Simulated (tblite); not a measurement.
# Run report: C5H14Al2O2, frequency calculation

- system: C5H14Al2O2
- method: GFN2-xTB harmonic vibrations, gas phase (tblite 0.8.0)

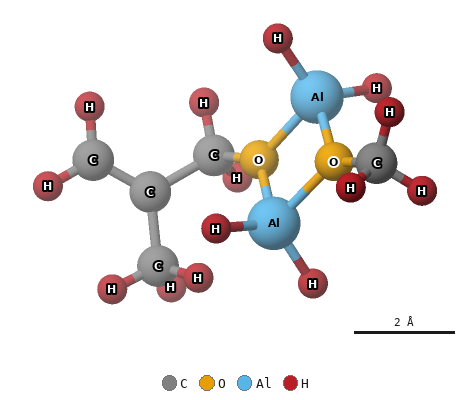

Fig. 1: The input geometry (ball-and-stick view, seen at a tilt). Sticks mark near contacts.

### Input file
```
{"job": {"kind": "ir", "xc": "GFN2-xTB", "basis": "xTB"}, "charge": 0, "multiplicity": 1}
C      2.457059     1.763225    -1.133346
C      2.117636     0.618225    -0.564331
C      2.324436    -0.720371    -1.196871
C      1.452272     0.569547     0.785381
O      0.103916     0.132444     0.651521
Al    -0.731896    -0.993509    -0.526617
O     -2.236610    -0.491278     0.411854
C     -3.597380    -0.846260     0.237664
Al    -1.398523     0.678233     1.544536
H      2.920303     1.797242    -2.104415
H      2.289108     2.709268    -0.647982
H      1.374198    -1.269923    -1.217241
H      3.034958    -1.307859    -0.615070
H      2.693915    -0.622150    -2.213536
H      1.986298    -0.129118     1.440029
H      1.448046     1.558698     1.256752
H     -0.417904    -2.475564    -0.199374
H     -0.845534    -0.404745    -1.952693
H     -4.235566    -0.079769     0.681983
H     -3.820319    -0.930413    -0.827635
H     -3.800573    -1.804779     0.717887
H     -1.383761     0.136543     2.989815
H     -1.738832     2.139295     1.174690
```

The first line tells a small driver script what to run in tblite; the rest is the geometry in Å.

Command:
```bash
OMP_NUM_THREADS=1 python <driver script> task.json out
```

### Output
```
mode    cm-1     km/mol
  1     -19.3      0.22
  2      34.7      1.08
  3      46.2      0.03
  4      83.5      2.93
  5      92.6      3.61
  6     141.2      1.83
  7     153.8      0.15
  8     166.9      0.43
  9     212.1      0.52
 10     224.4      0.42
 11     263.4      0.38
 12     348.4      1.92
 13     366.4      3.77
 14     379.5      2.10
 15     387.9      0.14
 16     408.9      0.40
 17     413.4      1.22
 18     449.5      5.91
 19     466.5     64.83
 20     501.3    135.34
 21     522.3     36.45
 22     584.8     32.88
 23     603.8     16.90
 24     685.2    997.35
 25     725.5    104.05
 26     769.8    840.03
 27     803.5     20.41
 28     868.1      9.02
 29     907.0     23.79
 30     943.6      1.08
 31     976.6      8.56
 32    1032.3     28.73
 33    1049.7    187.13
 34    1055.7     76.59
 35    1084.0     35.67
 36    1140.1      0.57
 37    1140.8      2.13
 38    1205.8      3.51
 39    1269.5      9.71
 40    1318.7      2.39
 41    1385.2     10.26
 42    1410.7      1.00
 43    1412.6      0.39
 44    1446.9      4.56
 45    1458.4      3.45
 46    1473.2      0.91
 47    1474.5      4.37
 48    1480.0      4.68
 49    1730.2     11.03
 50    1759.4    210.19
 51    1772.5     71.34
 52    1783.6    455.95
 53    1792.1    407.51
 54    2901.6     51.63
 55    2915.9     29.59
 56    2929.8     31.41
 57    2975.5     18.99
 58    2978.0     17.15
 59    2985.8     16.70
 60    2999.1     19.31
 61    3051.7     17.64
 62    3108.9      9.70
 63    3136.0     28.58
```

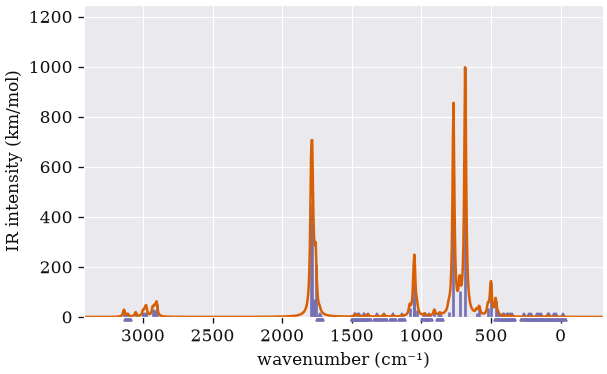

Fig. 2: Harmonic infrared spectrum, unscaled: sticks (degenerate modes added up, dark ones marked on the axis) with a Lorentzian envelope of 16 cm⁻¹ full width, scaled to the tallest stick; imaginary modes are drawn at negative wavenumbers. 63 modes from 19i to 3136 cm⁻¹, 1 imaginary beyond 8i (19i cm⁻¹): not a clean minimum; so soft a mode can be a shallow saddle, an incomplete relaxation or noise of the force constants. The strongest line is at 685 cm⁻¹ (997 km/mol).

### Summary

- outcome: converged
- total energy: −769.9895 eV
- zero-point energy: 106.0580 kcal/mol
- hardware: 1 CPU thread, shared host
- wall time: 2.1 s
- peak memory: 0.18 GiB

Hardware: one thread of Arm Neoverse N1. The machine was shared with other jobs.
